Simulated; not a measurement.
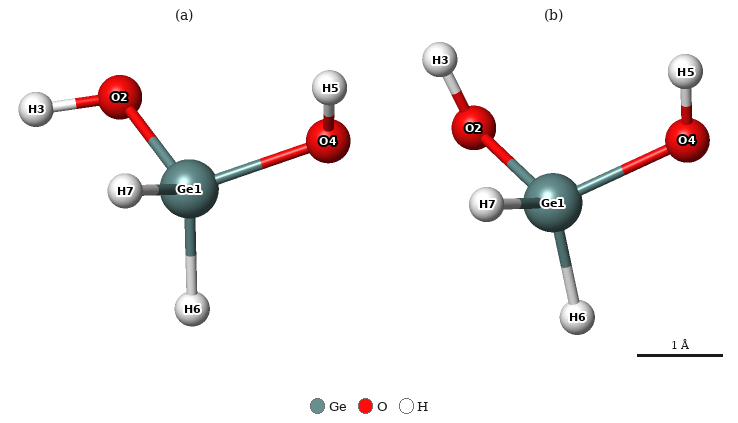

The structure of GeH4O2 before (left) and after (right) a relaxation, at one scale.

A ball-and-stick model, seen at a tilt.

The run prepares the start of a later molecular dynamics calculation, from a guessed geometry.

Level of theory: RKS B3LYP/def2-SVP.

Input file:
```yaml
crystal:
  periodic: [false, false, false]
  atoms:
    - { symbol: Ge, position_ang: [0.0, 0.0, 0.0] }
    - { symbol: O, position_ang: [0.0, 0.0, 1.77] }
    - { symbol: H, position_ang: [-0.9095, -0.2814, 2.1071] }
    - { symbol: O, position_ang: [1.6691, 0.0, -0.5894] }
    - { symbol: H, position_ang: [1.9855, -0.9521, -0.7061] }
    - { symbol: H, position_ang: [-0.73, 1.2648, -0.5162] }
    - { symbol: H, position_ang: [-0.73, -1.2648, -0.5162] }
basis:
  gaussian: { orbitals: def2-SVP }
hamiltonian:
  xc: b3lyp
relax:
  f_tol: 0.02
  max_steps: 40
output:
  orbitals: {}
```

Command:
```bash
dft run input.yaml --threads 1 --pin off --max-ram 2048MiB --backend cpu --events-out ev --progress --plain --runs-dir out
```

Summarise the run.

Answer. Over 17 accepted moves (21 points after the start) the energy falls by 0.179 eV. Largest force component: 1.8 eV/Å at the start, 0.01 eV/Å at the end. The line search rejected the trial steps at points 5, 10, 13, 15 of the run, counted from 0. The forces were under the threshold at step 9 (counted from 0), but the run went on from there. The atom that moves furthest after the best rigid fit is H3 (0.75 Å). By element the largest moves are H 0.75 Å, O 0.41 Å, Ge 0.18 Å. Near-neighbour distances that change, for instance: O2–H3 1.010 → 0.966 Å, Ge1–H6 1.549 → 1.527 Å, Ge1–O2 1.770 → 1.785 Å, Ge1–O4 1.770 → 1.785 Å. Among the angles between lasting bonds that change: H6–Ge1–H7 109.5° → 115.8°, Ge1–O4–H5 109.5° → 114.1°, Ge1–O2–H3 109.5° → 114.0°. Among other motions, groups turn about Ge1–O2 by about 85°.

Timing: the B3LYP/def2-SVP relaxation behind this (7 atoms in its input) took 33 s of wall time on one thread of Intel Xeon 6975P-C (Granite Rapids), with a peak memory of 0.17 GiB. The host was shared with other jobs. The program was a development build.
